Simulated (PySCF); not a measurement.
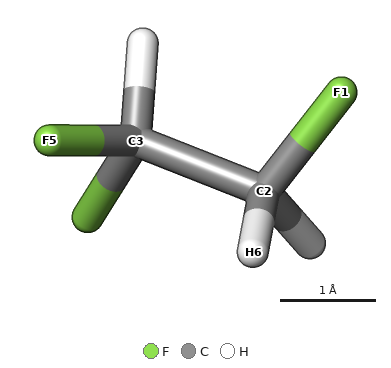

**Figure 1.** The input geometry (stick view, seen at a tilt; atoms are numbered from 1 in the order of the input). Bond lengths as drawn: C–C 1.53 Å, C–F 1.35 to 1.36 Å and C–H 1.09 to 1.10 Å.

# Run report: C2H3F3, geometry relaxation

C2H3F3 (1,1,2-trifluoroethane), computed with PBE0-D3(BJ)/def2-SVP geometry optimisation, gas phase (PySCF 2.14.0).

**Log**
```
step   0  E = -376.86956169  max force = 0.009591
step   1  E = -376.87148457  max force = 0.007703
step   2  E = -376.87181543  max force = 0.001566
step   3  E = -376.87209972  max force = 0.003371
step   4  E = -376.87250050  max force = 0.007257
step   5  E = -376.87261713  max force = 0.003694
step   6  E = -376.87265993  max force = 0.000515
step   7  E = -376.87266148  max force = 0.000247
optimisation converged
```

**Trajectory as extended XYZ (Å, eV, eV/Å), 8 frames, from step=0 to step=7**
```
8
Properties=species:S:1:pos:R:3:forces:R:3 step=0 energy=-10255.14312
F     1.4773    0.3669   -0.9449   -0.0089   0.2138  -0.1995
C     0.7638   -0.1528    0.0957   -0.1874   0.1651  -0.4932
C    -0.7256    0.1271   -0.1082   -0.1304  -0.0590   0.4663
F    -1.4604   -0.8911    0.3946    0.1795  -0.1267  -0.0113
F    -1.1134    1.2370    0.5561    0.2288   0.1173  -0.1150
H     1.1241    0.3135    1.0178   -0.1242  -0.0275   0.3609
H     0.9345   -1.2338    0.1110   -0.1104  -0.2613   0.1538
H    -0.9821    0.2520   -1.1712    0.1531  -0.0216  -0.1619
8
Properties=species:S:1:pos:R:3:forces:R:3 step=1 energy=-10255.19545
F     1.2404    0.3443   -1.2485   -0.0407   0.0175   0.0934
C     0.7282   -0.2452   -0.1302   -0.2096   0.0922   0.1982
C    -0.7078    0.2047    0.0906    0.3961   0.0252  -0.1706
F    -1.3348   -0.7012    0.8673   -0.0367   0.0494   0.0337
F    -0.7314    1.3967    0.7236   -0.0619  -0.0738  -0.0590
H     1.3100    0.0529    0.7590    0.0768  -0.0784  -0.0559
H     0.7433   -1.3417   -0.2346    0.0190   0.0028  -0.0758
H    -1.2299    0.3069   -0.8768   -0.1430  -0.0349   0.0359
8
Properties=species:S:1:pos:R:3:forces:R:3 step=2 energy=-10255.20445
F     1.2388    0.3628   -1.2323    0.0373   0.0658  -0.0342
C     0.7281   -0.2448   -0.1252   -0.0805   0.0176   0.0538
C    -0.7033    0.2031    0.0874    0.0589   0.0569  -0.0212
F    -1.3318   -0.6914    0.8761   -0.0205  -0.0646   0.0708
F    -0.7381    1.3989    0.7088    0.0221   0.0443  -0.0404
H     1.3241    0.0329    0.7602   -0.0169  -0.0551   0.0190
H     0.7449   -1.3389   -0.2534   -0.0078  -0.0047  -0.0447
H    -1.2450    0.2949   -0.8714    0.0073  -0.0601  -0.0030
8
Properties=species:S:1:pos:R:3:forces:R:3 step=3 energy=-10255.21219
F     1.2416    0.3978   -1.2099    0.0424   0.0459  -0.0381
C     0.7250   -0.2436   -0.1237    0.0889  -0.0477  -0.0588
C    -0.7001    0.2009    0.0881   -0.1733   0.0535   0.0573
F    -1.3210   -0.6821    0.8997    0.0280  -0.0174   0.0463
F    -0.7381    1.4098    0.6826    0.0314   0.0383  -0.0311
H     1.3255   -0.0001    0.7678   -0.0507  -0.0299   0.0610
H     0.7396   -1.3334   -0.2883   -0.0114   0.0069  -0.0332
H    -1.2545    0.2681   -0.8659    0.0447  -0.0496  -0.0035
8
Properties=species:S:1:pos:R:3:forces:R:3 step=4 energy=-10255.22309
F     1.2610    0.4745   -1.1527    0.0089  -0.0232   0.0048
C     0.7201   -0.2450   -0.1256    0.2708  -0.0488  -0.1939
C    -0.6982    0.1978    0.0889   -0.3732   0.0047   0.1748
F    -1.2896   -0.6465    0.9673    0.0834   0.0398  -0.0437
F    -0.7365    1.4384    0.6104    0.0503   0.0165  -0.0201
H     1.3127   -0.0832    0.7890   -0.0753   0.0135   0.0828
H     0.7289   -1.3187   -0.3765   -0.0159   0.0156   0.0004
H    -1.2806    0.2003   -0.8504    0.0509  -0.0180  -0.0051
8
Properties=species:S:1:pos:R:3:forces:R:3 step=5 energy=-10255.22626
F     1.2700    0.4885   -1.1416   -0.0056  -0.0325   0.0302
C     0.7208   -0.2456   -0.1299    0.1509  -0.0081  -0.1372
C    -0.7008    0.1973    0.0896   -0.1900  -0.0264   0.1043
F    -1.2766   -0.6365    0.9868    0.0523   0.0399  -0.0372
F    -0.7327    1.4458    0.5908    0.0186   0.0080  -0.0051
H     1.3004   -0.0993    0.7962   -0.0408   0.0151   0.0413
H     0.7279   -1.3151   -0.3973   -0.0056   0.0071   0.0051
H    -1.2911    0.1824   -0.8443    0.0203  -0.0031  -0.0014
8
Properties=species:S:1:pos:R:3:forces:R:3 step=6 energy=-10255.22743
F     1.2763    0.4929   -1.1396   -0.0108  -0.0154   0.0182
C     0.7225   -0.2451   -0.1356   -0.0009   0.0218  -0.0175
C    -0.7039    0.1956    0.0903    0.0084  -0.0265  -0.0004
F    -1.2649   -0.6325    0.9986    0.0081   0.0056  -0.0056
F    -0.7316    1.4479    0.5819   -0.0022   0.0111   0.0008
H     1.2887   -0.0999    0.7996    0.0031   0.0021   0.0000
H     0.7311   -1.3136   -0.4057    0.0019   0.0001   0.0036
H    -1.3004    0.1722   -0.8390   -0.0076   0.0012   0.0009
8
Properties=species:S:1:pos:R:3:forces:R:3 step=7 energy=-10255.22747
F     1.2750    0.4934   -1.1409   -0.0034  -0.0044   0.0039
C     0.7228   -0.2439   -0.1364   -0.0060   0.0112  -0.0035
C    -0.7042    0.1944    0.0904    0.0126  -0.0127  -0.0051
F    -1.2618   -0.6335    1.0006    0.0001   0.0009   0.0019
F    -0.7331    1.4476    0.5804   -0.0035   0.0058   0.0012
H     1.2889   -0.0970    0.7988    0.0023   0.0017  -0.0029
H     0.7327   -1.3128   -0.4050    0.0023  -0.0011   0.0030
H    -1.3025    0.1692   -0.8377   -0.0045  -0.0014   0.0015
```

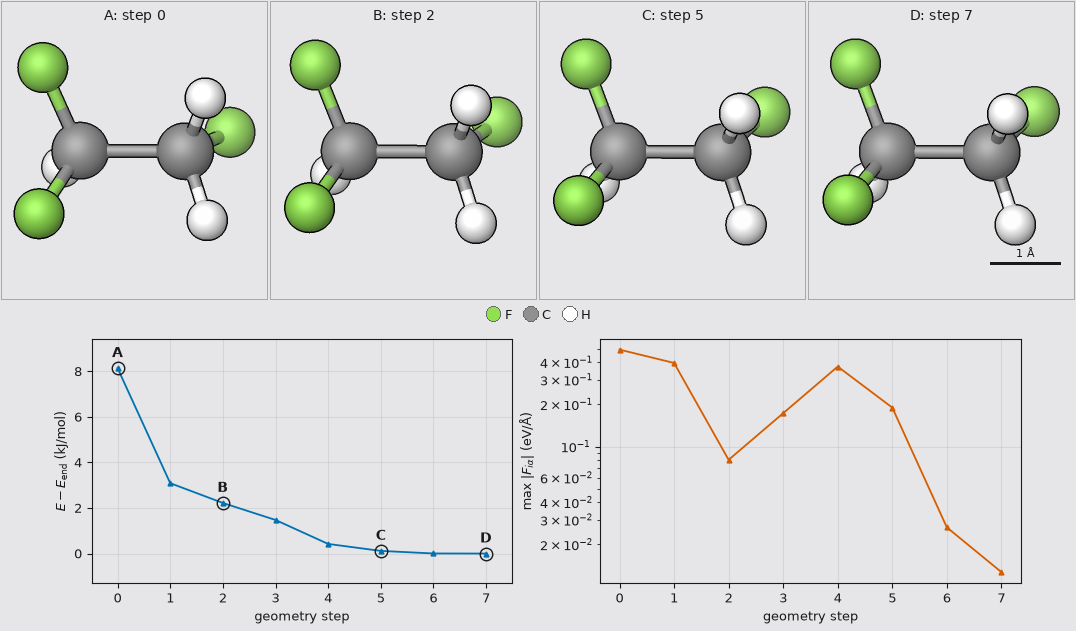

**Figure 2.** Frames of the relaxation (ball-and-stick view, seen at a tilt) above the curves, on which the letters mark them (steps are counted from 0).

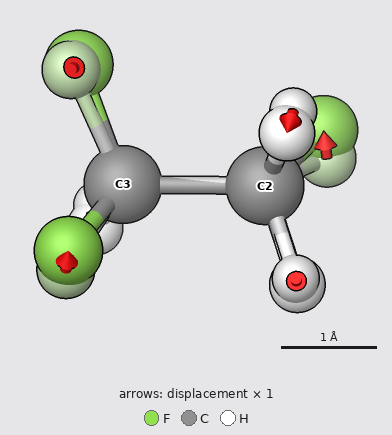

**Figure 3.** Start (faint) and end (solid) with the displacements as red arrows, at true length (ball-and-stick view, seen at a tilt). The two geometries are laid on each other by the best rigid fit. F1 moves most after the best rigid fit: 0.31 Å. By element the largest moves are F 0.31 Å, H 0.30 Å, C 0.03 Å. Distances before and after: C2–C3 1.529 → 1.510 Å, C2–H6 1.094 → 1.103 Å. Among the angles that change: F1–C2–H6 107.9° → 110.2°, F4–C3–F5 106.3° → 108.5°, C3–C2–H6 110.8° → 108.6°. Over 7 geometry steps the energy falls by 8.14 kJ/mol. Largest force component: 0.49 eV/Å at the start, 0.013 eV/Å at the end. (Atoms are counted from 1 in the order of the input.)

The run was set up as follows.

**The input**
```
{"job": {"xc": "PBE0", "basis": "def2-SVP", "d3": "d3bj", "grid": 1, "kind": "geom"}, "charge": 0, "multiplicity": 1}
F      1.477286     0.366908    -0.944866
C      0.763821    -0.152819     0.095711
C     -0.725582     0.127064    -0.108178
F     -1.460426    -0.891067     0.394553
F     -1.113422     1.237048     0.556058
H      1.124061     0.313480     1.017804
H      0.934470    -1.233805     0.111034
H     -0.982095     0.252015    -1.171246
```

The first line tells a small driver script what to run in PySCF; the rest is the geometry in Å.

Run as:
```bash
OMP_NUM_THREADS=1 python <driver script> task.json out
```

**Results in brief**

- outcome: converged
- total energy: −376.872661 hartree
- dipole moment: 1.44 D
- point group: C1
- hardware: 1 CPU thread, shared host
- wall time: 15 s
- peak memory: 0.36 GiB

Hardware used: one thread of Arm Neoverse V1. The machine was shared with other jobs.
